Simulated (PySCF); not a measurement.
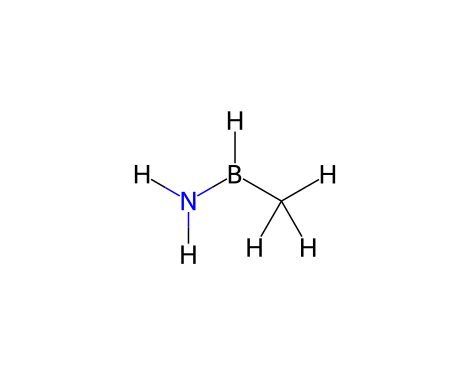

The drawing above gives the connectivity. Computed geometry: PBE0-D3(BJ)/def2-SVP optimisation. No frequency run is at hand to confirm it as a minimum.

Describe the 3D structure.

It has 9 atoms: 1 carbon, 6 hydrogen, 1 boron and 1 nitrogen (CH6BN). SMILES: `CBN`. It has no ring. Among its groups: B–H bond. Coordination: 1 C tetrahedral; 1 B trigonal planar; 1 N trigonal planar.

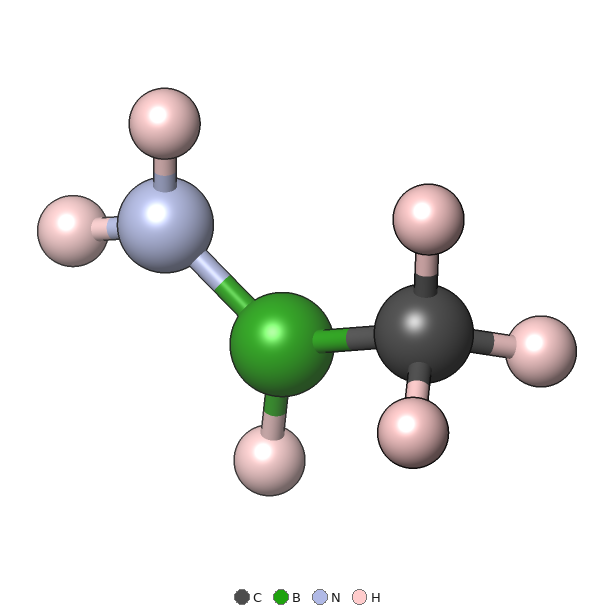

Timing: the PBE0-D3(BJ)/def2-SVP geometry optimisation behind this (9 atoms in its input) needed 8.8 s of wall time on one thread of Arm Neoverse V2, with a peak memory of 0.31 GiB. The host was shared, so the time is rough.
